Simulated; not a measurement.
# NaSb2Au: the cost of one run

Method: DFT PBE, scalar-relativistic, plane waves, PAW.

1 further run of the same task is left out (for a known fault of the program).

## (1) The starting structure

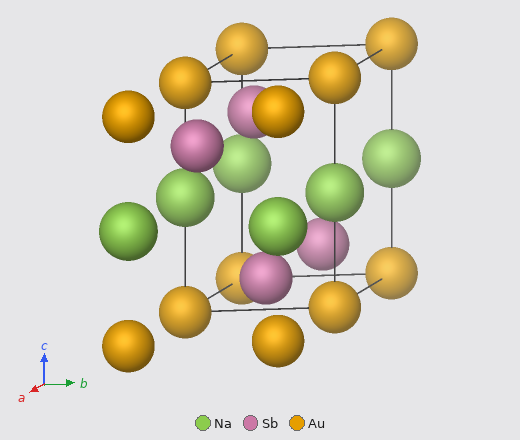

The starting structure, seen slightly off an axis (sodium green, antimony pink, gold amber). 2×1×1 cells are drawn. Atoms on the faces are drawn again on the opposite ones.

Structure file:

```
CELL_PARAMETERS angstrom
4.35730 0.00000 0.00000
-2.17865 3.77354 0.00000
0.00000 0.00000 6.81847
ATOMIC_POSITIONS crystal
Na 0.00000 0.00000 0.50000
Sb 0.66667 0.33333 0.81632
Sb 0.33333 0.66667 0.18368
Au 0.00000 0.00000 0.00000
```

The start is the relaxed end of an invented cell (made as: species swapped into a database cell of LiCrS2 (P-3m1, No. 164)), taken up again for a closer look.

## (2) The guess as it stands, on a coarse mesh

input.yaml reads:

```yaml
crystal:
  lattice:
    - [4.3573043, 0.0, 0.0]
    - [-2.1786521, 3.7735362, 0.0]
    - [0.0, 0.0, 6.8184654]
  atoms:
    - { symbol: Na, position: [0.0, 0.0, 0.5] }
    - { symbol: Sb, position: [0.6666667, 0.3333333, 0.816317] }
    - { symbol: Sb, position: [0.3333333, 0.6666667, 0.183683] }
    - { symbol: Au, position: [0.0, 0.0, 0.0] }
basis:
  ecutwfc: 420
kpoints:
  mp_grid: { grid: [6, 6, 4] }
hamiltonian:
  xc: pbe
scf:
  occupations: { method: gaussian, width: 0.1 }
  lower_state_search: "off"
output:
  forces: true
  stress: true
  eigenvalues: true
```

The run is started by

```console
$ dft run input.yaml --threads 1 --pin off --max-ram 3072MiB --backend cpu --events-out ev --progress --plain --runs-dir out
```

**Question.** How long does this run take on 1 thread of Intel Xeon 6975P-C (Granite Rapids), shared host, and how much memory does it need?

About 2.6 s, with a peak of 0.42 GiB.
